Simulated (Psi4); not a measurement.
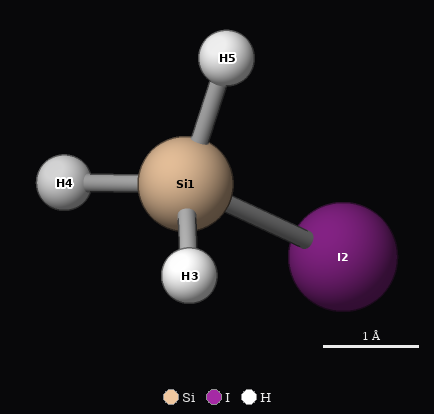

Figure 1. The input geometry (ball-and-stick view, seen at a tilt; atoms are numbered from 1 in the order of the input).

# Run report: SiH₃I, single-point calculation

SiH₃I, multiplicity 3, computed with HF/def2-QZVPD, UHF, core potentials def2 (Psi4 1.11).

The geometry is that of the parent species in another charge or spin state. The geometry comes from this level: GFN2-xTB.

## Input file (job.py)
```python
import psi4

psi4.set_memory(1600000000)
psi4.set_num_threads(1)
psi4.core.set_output_file('psi4.out', False)

mol = psi4.geometry("""
0 3
Si    -0.001090     0.002730    -0.252320
I      0.012840    -0.021320     2.209560
H      1.392630     0.011160    -0.661470
H     -0.706300     1.212930    -0.637070
H     -0.698070    -1.205500    -0.658700
symmetry c1
""")

psi4.set_options({
    'reference': 'uhf',
    'puream': True,
    'scf_type': 'df',
    'maxiter': 150,
})

e, wfn = psi4.energy('scf/def2-QZVPD', return_wfn=True)
print(f'scf/def2-QZVPD energy: {e:.10f} Eh')
```

Machine: 1 thread of AMD EPYC (Zen 3), 64 GiB of memory available, shared host.

Launch command:
```bash
python job.py
```

## Output
```
=> Loading Basis Set <=

    Name: DEF2-QZVPD
    Role: ORBITAL
    Keyword: BASIS

    !!!  WARNING: ECP capability is in beta. Please check occupations closely.  !!!

         ---------------------------------------------------------
                                   SCF
                              UHF Reference
                        1 Threads,   1525 MiB Core
         ---------------------------------------------------------

  ==> Geometry <==

    Molecular point group: c1
    Full point group: C1

    Geometry (in Angstrom), charge = 0, multiplicity = 3:

       Center              X                  Y                   Z               Mass
    ------------   -----------------  -----------------  -----------------  -----------------
         SI          -0.011141157180     0.019262047465    -1.970894894449    27.976926534650
         I            0.002788842820    -0.004787952535     0.490985105551   126.904471900000
         H            1.382578842820     0.027692047465    -2.380044894449     1.007825032230
         H           -0.716351157180     1.229462047465    -2.355644894449     1.007825032230
         H           -0.708121157180    -1.188967952535    -2.377274894449     1.007825032230

  Running in c1 symmetry.

  Rotational constants: A =      2.85911  B =      0.10587  C =      0.10587 [cm^-1]
  Rotational constants: A =  85714.03395  B =   3173.87660  C =   3173.85393 [MHz]
  Nuclear repulsion =  103.645728233725833

  Charge       = 0
  Multiplicity = 3
  Electrons    = 42
  Nalpha       = 22
  Nbeta        = 20

  ==> Algorithm <==

  SCF Algorithm Type is DF.
  DIIS enabled.
  MOM disabled.
  Fractional occupation disabled.
  Guess Type is SAD.
  Energy threshold   = 1.00e-06
  Density threshold  = 1.00e-06
  Integral threshold = 1.00e-12

  ==> Primary Basis <==

  Basis Set: DEF2-QZVPD
    Blend: DEF2-QZVPD
    Number of shells: 82
    Number of basis functions: 266
    Number of Cartesian functions: 321
    Spherical Harmonics?: true
    Max angular momentum: 4

  Core potential: DEF2-QZVPD
    Number of shells: 4
    Number of ECP primitives: 29
    Number of ECP core electrons: 28
    Max angular momentum: 3

   => Loading Basis Set <=

    Name: (DEF2-QZVPD AUX)
    Role: JKFIT
    Keyword: DF_BASIS_SCF

  ==> Integral Setup <==

  DFHelper Memory: AOs need 0.224 GiB; user supplied 1.118 GiB.
  SCF_SUBTYPE=INCORE selected. In-core MEM_DF algorithm will be used.
  Using in-core AOs.

  ==> MemDFJK: Density-Fitted J/K Matrices <==

    J tasked:                   Yes
    K tasked:                   Yes
    wK tasked:                   No
    Memory [MiB]:              1144
    Algorithm:                 Core
    Schwarz Cutoff:           1E-12
    Mask sparsity (%):       2.6401
    Fitting Condition:        1E-10

   => Auxiliary Basis Set <=

  Basis Set: (DEF2-QZVPD AUX)
    Blend: DEF2-UNIVERSAL-JKFIT
    Number of shells: 102
    Number of basis functions: 400
    Number of Cartesian functions: 524
    Spherical Harmonics?: true
    Max angular momentum: 5

  Minimum eigenvalue in the overlap matrix is 3.3333376386E-05.
  Reciprocal condition number of the overlap matrix is 3.5224482327E-06.
    Using symmetric orthogonalization.

  ==> Pre-Iterations <==

  SCF Guess: Superposition of Atomic Densities via on-the-fly atomic UHF (no occupation information).

   -------------------------
    Irrep   Nso     Nmo
   -------------------------
     A        266     266
   -------------------------
    Total     266     266
   -------------------------

  ==> Iterations <==

                           Total Energy        Delta E     RMS |[F,P]|

   @DF-UHF iter SAD:  -584.53839675237987   -5.84538e+02   0.00000e+00
   @DF-UHF iter   1:  -586.66402093149975   -2.12562e+00   3.56454e-03 ADIIS/DIIS
   @DF-UHF iter   2:  -586.99883274697311   -3.34812e-01   2.50725e-03 ADIIS/DIIS
   @DF-UHF iter   3:  -587.18367930339264   -1.84847e-01   3.03298e-04 ADIIS/DIIS
   @DF-UHF iter   4:  -587.19724374029784   -1.35644e-02   1.50132e-04 ADIIS/DIIS
   @DF-UHF iter   5:  -587.20202069030086   -4.77695e-03   8.10284e-05 DIIS
   @DF-UHF iter   6:  -587.20320192765155   -1.18124e-03   4.29532e-05 DIIS
   @DF-UHF iter   7:  -587.20354741090989   -3.45483e-04   1.89188e-05 DIIS
   @DF-UHF iter   8:  -587.20363984676862   -9.24359e-05   8.56751e-06 DIIS
   @DF-UHF iter   9:  -587.20366805715321   -2.82104e-05   4.29744e-06 DIIS
   @DF-UHF iter  10:  -587.20367599775011   -7.94060e-06   2.76094e-06 DIIS
   @DF-UHF iter  11:  -587.20367919299849   -3.19525e-06   1.77934e-06 DIIS
   @DF-UHF iter  12:  -587.20368150243144   -2.30943e-06   8.29093e-07 DIIS
   @DF-UHF iter  13:  -587.20368190720285   -4.04771e-07   3.46412e-07 DIIS
  Energy and wave function converged.

  ==> Post-Iterations <==

   @Spin Contamination Metric:   2.054957281E-02
   @S^2 Expected:                2.000000000E+00
   @S^2 Observed:                2.020549573E+00
   @S   Expected:                1.000000000E+00
   @S   Observed:                1.000000000E+00

    Orbital Energies [Eh]
    ---------------------

    Alpha Occupied:

       1A    -68.750537     2A     -7.806861     3A     -6.107019
       4A     -5.667541     5A     -5.649630     6A     -5.645665
       7A     -4.218386     8A     -4.209136     9A     -4.208960
      10A     -2.359494    11A     -2.354341    12A     -2.350867
      13A     -2.338535    14A     -2.336976    15A     -0.994540
      16A     -0.733439    17A     -0.527844    18A     -0.503841
      19A     -0.503428    20A     -0.473586    21A     -0.432591
      22A     -0.160185

    Alpha Virtual:

      23A      0.033632    24A      0.037653    25A      0.040888
      26A      0.054019    27A      0.082401    28A      0.093000
      29A      0.093293    30A      0.119697    31A      0.121246
      32A      0.129062    33A      0.131732    34A      0.139957
      35A      0.156060    36A      0.157835    37A      0.163967
      38A      0.168302    39A      0.175232    40A      0.210022
      41A      0.219325    42A      0.221709    43A      0.247303
      44A      0.271982    45A      0.277387    46A      0.293969
      47A      0.307875    48A      0.309694    49A      0.318869
      50A      0.325182    51A      0.350524    52A      0.353796
      53A      0.357754    54A      0.364192    55A      0.364735
      56A      0.384877    57A      0.388834    58A      0.410374
      59A      0.416199    60A      0.421776    61A      0.422997
      62A      0.446893    63A      0.452721    64A      0.465936
      65A      0.509335    66A      0.516367    67A      0.544022
      68A      0.570370    69A      0.576178    70A      0.581520
      71A      0.729741    72A      0.754132    73A      0.774238
      74A      0.778747    75A      0.810195    76A      0.820285
      77A      0.850490    78A      0.860224    79A      0.879773
      80A      0.885560    81A      0.894675    82A      0.911293
      83A      0.913977    84A      0.959901    85A      0.965987
      86A      0.970377    87A      0.997407    88A      1.009776
      89A      1.015076    90A      1.057767    91A      1.069806
      92A      1.071917    93A      1.077397    94A      1.077712
      95A      1.104370    96A      1.135048    97A      1.148638
      98A      1.158584    99A      1.167781   100A      1.169132
     101A      1.170499   102A      1.186172   103A      1.186434
     104A      1.219863   105A      1.245099   106A      1.257424
     107A      1.362087   108A      1.470378   109A      1.496112
     110A      1.498263   111A      1.503333   112A      1.508385
     113A      1.558563   114A      1.572309   115A      1.575186
     116A      1.613467   117A      1.619999   118A      1.659092
     119A      1.680724   120A      1.694204   121A      1.830114
     122A      1.968895   123A      1.978164   124A      1.991454
     125A      1.994739   126A      2.025364   127A      2.027324
     128A      2.032087   129A      2.047846   130A      2.097711
     131A      2.145344   132A      2.147402   133A      2.229874
     134A      2.230117   135A      2.276764   136A      2.336622
     137A      2.337022   138A      2.339893   139A      2.347450
     140A      2.356818   141A      2.357689   142A      2.376253
     143A      2.532837   144A      2.536542   145A      2.588958
     146A      2.589190   147A      2.594214   148A      2.616805
     149A      2.641395   150A      2.644373   151A      2.652659
     152A      2.664005   153A      2.664429   154A      2.738591
     155A      2.883613   156A      2.887909   157A      2.897543
     158A      2.951596   159A      2.956494   160A      2.988677
     161A      3.025442   162A      3.027541   163A      3.066737
     164A      3.104811   165A      3.108016   166A      3.149611
     167A      3.197854   168A      3.197951   169A      3.328865
     170A      3.336515   171A      3.348046   172A      3.454663
     173A      3.454830   174A      3.479599   175A      3.509830
     176A      3.511685   177A      3.630730   178A      3.638464
     179A      3.644590   180A      3.668375   181A      3.672068
     182A      3.703219   183A      3.708371   184A      3.711218
     185A      3.750472   186A      3.751134   187A      3.826479
     188A      3.901212   189A      3.917339   190A      3.932177
     191A      4.003433   192A      4.183784   193A      4.185844
     194A      4.442252   195A      5.243323   196A      5.894617
     197A      5.894799   198A      6.029808   199A      6.032481
     200A      6.109931   201A      6.147023   202A      6.169790
     203A      6.172252   204A      6.217216   205A      6.220510
     206A      6.290820   207A      6.460740   208A      6.461846
     209A      6.537825   210A      6.567834   211A      6.591973
     212A      6.759466   213A      6.761286   214A      6.828823
     215A      6.830053   216A      7.012506   217A      7.012593
     218A      7.058132   219A      7.214971   220A      7.217539
     221A      7.249151   222A      7.438440   223A      7.440353
     224A      7.546255   225A      8.267773   226A      8.268926
     227A      8.326068   228A      8.336513   229A      8.442685
     230A      8.443092   231A      8.513223   232A      8.517243
     233A      8.554549   234A      8.562041   235A      8.564724
     236A      8.610861   237A      8.991002   238A      8.993060
     239A      9.056000   240A      9.074045   241A      9.131101
     242A      9.132675   243A      9.329518   244A      9.334789
     245A      9.336388   246A      9.795075   247A      9.799206
     248A     10.002737   249A     12.203694   250A     12.207669
     251A     12.243755   252A     12.245108   253A     12.305305
     254A     12.318656   255A     12.328965   256A     12.787276
     257A     13.411503   258A     13.412016   259A     15.059632
     260A     17.522276   261A     40.297339   262A     40.308131
     263A     40.367076   264A     59.582932   265A     79.494002
     266A    320.154817

    Beta Occupied:

       1A    -68.744197     2A     -7.796244     3A     -6.097871
       4A     -5.645633     5A     -5.644134     6A     -5.642925
       7A     -4.204628     8A     -4.204348     9A     -4.199723
      10A     -2.344763    11A     -2.343786    12A     -2.340239
      13A     -2.335319    14A     -2.334994    15A     -0.894078
      16A     -0.689544    17A     -0.497233    18A     -0.490251
      19A     -0.449951    20A     -0.411492

    Beta Virtual:

      21A     -0.084020    22A      0.034587    23A      0.041628
      24A      0.041742    25A      0.053833    26A      0.075127
      27A      0.098001    28A      0.098380    29A      0.125270
      30A      0.125863    31A      0.139413    32A      0.143366
      33A      0.147187    34A      0.150020    35A      0.166601
      36A      0.166804    37A      0.179142    38A      0.181596
      39A      0.185203    40A      0.219362    41A      0.229933
      42A      0.230856    43A      0.275406    44A      0.288948
      45A      0.294222    46A      0.294796    47A      0.318691
      48A      0.321841    49A      0.322746    50A      0.331568
      51A      0.361570    52A      0.363801    53A      0.380123
      54A      0.388097    55A      0.388842    56A      0.397997
      57A      0.398169    58A      0.415709    59A      0.433354
      60A      0.434967    61A      0.440313    62A      0.457903
      63A      0.461672    64A      0.478769    65A      0.526385
      66A      0.528532    67A      0.551226    68A      0.592770
      69A      0.593404    70A      0.614825    71A      0.762032
      72A      0.785928    73A      0.795070    74A      0.795386
      75A      0.821519    76A      0.832814    77A      0.875694
      78A      0.876084    79A      0.889328    80A      0.890485
      81A      0.907286    82A      0.922527    83A      0.922760
      84A      0.973660    85A      0.983812    86A      0.984774
      87A      1.022503    88A      1.023259    89A      1.024927
      90A      1.080430    91A      1.082269    92A      1.083574
      93A      1.102840    94A      1.103109    95A      1.110709
      96A      1.167622    97A      1.167820    98A      1.169469
      99A      1.178144   100A      1.179399   101A      1.187812
     102A      1.194095   103A      1.195011   104A      1.232407
     105A      1.266194   106A      1.269093   107A      1.374218
     108A      1.486134   109A      1.501022   110A      1.503501
     111A      1.516249   112A      1.522156   113A      1.568729
     114A      1.582391   115A      1.584459   116A      1.618848
     117A      1.622410   118A      1.668054   119A      1.691613
     120A      1.699328   121A      1.843033   122A      1.987919
     123A      1.990983   124A      2.004228   125A      2.006490
     126A      2.046944   127A      2.054233   128A      2.054643
     129A      2.067204   130A      2.102610   131A      2.156203
     132A      2.158059   133A      2.233801   134A      2.234045
     135A      2.290095   136A      2.342155   137A      2.345914
     138A      2.347636   139A      2.356726   140A      2.367408
     141A      2.368820   142A      2.384169   143A      2.541856
     144A      2.543626   145A      2.593394   146A      2.593612
     147A      2.603899   148A      2.625419   149A      2.646617
     150A      2.653701   151A      2.657480   152A      2.665935
     153A      2.666208   154A      2.742558   155A      2.890877
     156A      2.900196   157A      2.904136   158A      2.962437
     159A      2.964879   160A      2.991183   161A      3.040647
     162A      3.041319   163A      3.071157   164A      3.108798
     165A      3.110689   166A      3.157357   167A      3.200332
     168A      3.200484   169A      3.344867   170A      3.347801
     171A      3.353677   172A      3.456503   173A      3.457242
     174A      3.511625   175A      3.514046   176A      3.518287
     177A      3.634118   178A      3.645134   179A      3.648979
     180A      3.680913   181A      3.686414   182A      3.708829
     183A      3.711479   184A      3.715599   185A      3.759855
     186A      3.760340   187A      3.833403   188A      3.914701
     189A      3.921918   190A      3.932591   191A      4.015901
     192A      4.187930   193A      4.189513   194A      4.454410
     195A      5.248976   196A      5.895903   197A      5.896148
     198A      6.031941   199A      6.034341   200A      6.110420
     201A      6.149096   202A      6.170467   203A      6.172945
     204A      6.217756   205A      6.220880   206A      6.291529
     207A      6.461443   208A      6.462536   209A      6.538939
     210A      6.568831   211A      6.592408   212A      6.760075
     213A      6.761795   214A      6.829374   215A      6.830427
     216A      7.012746   217A      7.012853   218A      7.059907
     219A      7.216699   220A      7.219006   221A      7.248880
     222A      7.439133   223A      7.440762   224A      7.546929
     225A      8.267409   226A      8.268389   227A      8.325536
     228A      8.336095   229A      8.442333   230A      8.442690
     231A      8.513655   232A      8.517120   233A      8.554358
     234A      8.561588   235A      8.563919   236A      8.610635
     237A      8.990818   238A      8.992625   239A      9.055538
     240A      9.073829   241A      9.130782   242A      9.132176
     243A      9.329520   244A      9.334189   245A      9.335791
     246A      9.795360   247A      9.799060   248A     10.003476
     249A     12.210038   250A     12.214029   251A     12.248395
     252A     12.249157   253A     12.310814   254A     12.319999
     255A     12.332762   256A     12.797866   257A     13.414584
     258A     13.415103   259A     15.066983   260A     17.527574
     261A     40.305276   262A     40.309289   263A     40.368326
     264A     59.587142   265A     79.495485   266A    320.157467

    Final Occupation by Irrep:
              A
    DOCC [    20 ]
    SOCC [     2 ]
    NA   [    22 ]
    NB   [    20 ]

  @DF-UHF Final Energy:  -587.20368190720285

   => Energetics <=

    Nuclear Repulsion Energy =            103.6457282337258334
    One-Electron Energy =               -1126.0537237778175950
    Two-Electron Energy =                 435.2043136368889691
    Total Energy =                       -587.2036819072028493

  UHF NO Occupations:
  HONO-2 :   20  A 1.9958362
  HONO-1 :   21  A 1.0000000
  HONO-0 :   22  A 1.0000000
  LUNO+0 :   23  A 0.0041638
  LUNO+1 :   24  A 0.0030515
  LUNO+2 :   25  A 0.0014538
  LUNO+3 :   26  A 0.0008923

Computation Completed

Properties will be evaluated at   0.000000,   0.000000,   0.000000 [a0]

Properties computed using the SCF density matrix

 Multipole Moments:

 ------------------------------------------------------------------------------------
     Multipole            Electronic (a.u.)      Nuclear  (a.u.)        Total (a.u.)
 ------------------------------------------------------------------------------------

 L = 1.  Multiply by 2.5417464519 to convert [e a0] to [Debye]
 Dipole X            :          0.2541106           -0.2421658            0.0119449
 Dipole Y            :         -0.4168079            0.4122551           -0.0045528
 Dipole Z            :         42.9987993          -42.3881927            0.6106067
 Magnitude           :                                                    0.6107404

 ------------------------------------------------------------------------------------

	total time  =         12 seconds =       0.20 minutes
```

## Standard output
```
scf/def2-QZVPD energy: -587.2036819072 Eh
```

## Results in brief

| quantity | value |
| --- | --- |
| outcome | converged |
| total energy | −587.203682 hartree |
| basis functions | 266 |
| ⟨S²⟩ | 2.021 |
| dipole moment | 1.55 D |
| wall time | 14 s |
| peak memory | 0.5 GiB |
